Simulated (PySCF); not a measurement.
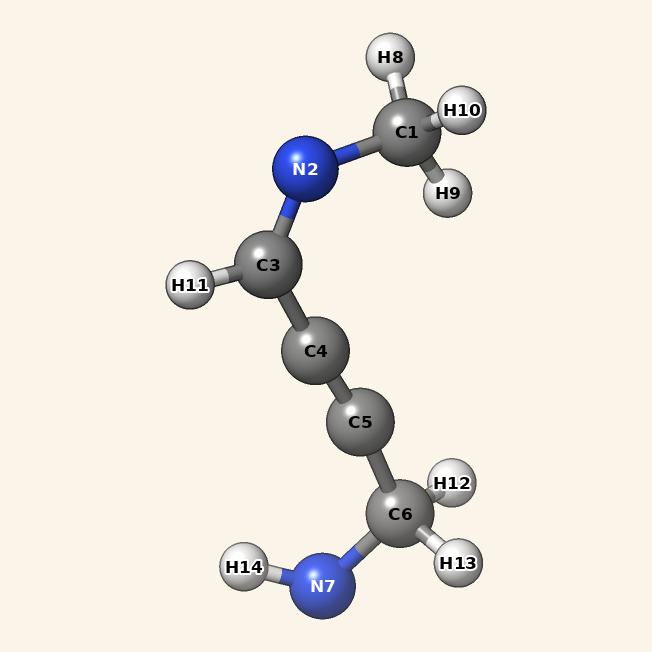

The species is neutral and a spin doublet. The computed structure is the end point of a GFN2-xTB optimisation. No frequency run is at hand to confirm it as a minimum. Level of theory: UKS B3LYP, pcH-1 on C H N, non-relativistic (PySCF 2.14.0).

Give the isotropic hyperfine couplings (Fermi-contact term alone) of C1, N2, C3, C4, C5, C6, N7, H8, H9, H10, H11, H12, H13, H14.

```json
{"atom": "C1", "isotope": "13C", "a_iso (MHz)": "−0.1"}
{"atom": "N2", "isotope": "14N", "a_iso (MHz)": "0.0"}
{"atom": "C3", "isotope": "13C", "a_iso (MHz)": "0.0"}
{"atom": "C4", "isotope": "13C", "a_iso (MHz)": "−0.6"}
{"atom": "C5", "isotope": "13C", "a_iso (MHz)": "−2.1"}
{"atom": "C6", "isotope": "13C", "a_iso (MHz)": "−39.1"}
{"atom": "N7", "isotope": "14N", "a_iso (MHz)": "31.7"}
{"atom": "H8", "isotope": "1H", "a_iso (MHz)": "0.1"}
{"atom": "H9", "isotope": "1H", "a_iso (MHz)": "0.0"}
{"atom": "H10", "isotope": "1H", "a_iso (MHz)": "0.1"}
{"atom": "H11", "isotope": "1H", "a_iso (MHz)": "−0.3"}
{"atom": "H12", "isotope": "1H", "a_iso (MHz)": "152.4"}
{"atom": "H13", "isotope": "1H", "a_iso (MHz)": "168.0"}
{"atom": "H14", "isotope": "1H", "a_iso (MHz)": "−61.3"}
```

Run time: the PySCF run behind this (14 atoms in its input) took 45 s of wall time on one thread of Arm Neoverse V1, with a peak memory of 0.92 GiB. The host was shared with other jobs.
